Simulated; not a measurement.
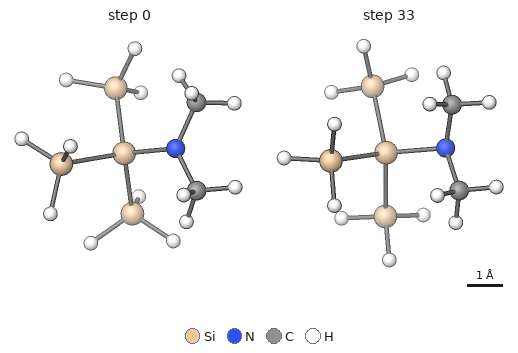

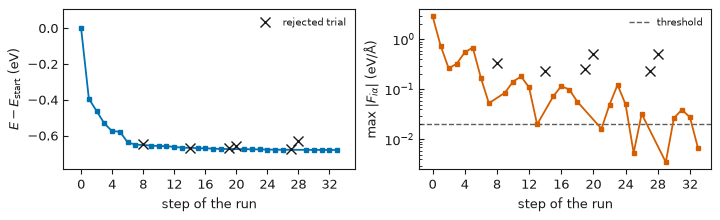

First and last geometry of a relaxation of C2H15NSi4, with the history of the run. Style: ball-and-stick. Shown from a free direction.

The run prepares the start of a later molecular dynamics calculation, from a guessed geometry.

These are results of RKS BLYP-D4/STO-3G, not measurements. (no spin polarisation; force threshold 0.02 eV/Å; at most 40 steps)

> Read the history and describe the run.

It converged. Over 27 accepted moves (33 points after the start) the energy falls by 0.680 eV. The largest force component goes from 2.9 to 0.0068 eV/Å. The line search rejected the trial steps at points 8, 14, 19, 20, 27, 28 of the run, counted from 0. The forces were under the threshold at step 21 (counted from 0), but the run went on from there. An H atom moves most after the best rigid fit: 1.37 Å. Largest moves by element: H 1.37 Å, N 0.59 Å, Si 0.42 Å, C 0.27 Å. Near-neighbour distances that change, for instance: Si–Si 2.218 → 2.288 Å, C–N 1.470 → 1.526 Å, C–H 1.110 → 1.122 Å, N–Si 1.820 → 1.830 Å. Bond angles that change, for instance: C–N–C 120.0° → 107.6°, Si–N–C 120.0° → 112.0°, N–C–H 109.5° → 114.4°. Among other motions, groups turn about Si–Si by about 55°, Si–Si by about 45°, Si–Si by about 30°. The run took 4.6 min on 1 thread of Arm Neoverse V1, on a shared host, peak memory 0.15 GiB.

| step | E − E(0), eV | largest force component, eV/Å | note |
| --- | --- | --- | --- |
| 0 | 0.0000 | 2.9272 |  |
| 1 | -0.3932 | 0.7484 |  |
| 2 | -0.4624 | 0.2640 |  |
| 3 | -0.5317 | 0.3262 |  |
| 4 | -0.5750 | 0.5503 |  |
| 5 | -0.5770 | 0.6885 |  |
| 6 | -0.6375 | 0.1722 |  |
| 7 | -0.6493 | 0.0531 |  |
| 8 | -0.6474 | 0.3384 | rejected |
| 9 | -0.6547 | 0.0862 |  |
| 10 | -0.6580 | 0.1428 |  |
| 11 | -0.6582 | 0.1821 |  |
| 12 | -0.6625 | 0.1097 |  |
| 14 | -0.6664 | 0.2351 | rejected |
| 15 | -0.6690 | 0.0726 |  |
| 16 | -0.6704 | 0.1165 |  |
| 17 | -0.6718 | 0.0997 |  |
| 18 | -0.6740 | 0.0569 |  |
| 20 | -0.6587 | 0.5064 | rejected |
| 21 | -0.6746 | 0.0164 |  |
| 22 | -0.6760 | 0.0495 |  |
| 23 | -0.6761 | 0.1233 |  |
| 25 | -0.6778 | 0.0054 |  |
| 26 | -0.6784 | 0.0324 |  |
| 27 | -0.6742 | 0.2389 | rejected |
| 28 | -0.6309 | 0.5066 | rejected |
| 29 | -0.6787 | 0.0035 |  |
| 31 | -0.6792 | 0.0395 |  |
| 32 | -0.6794 | 0.0277 |  |
| 33 | -0.6796 | 0.0068 |  |

Limits of the set-up: STO-3G is a minimal basis, so the numbers are rough.
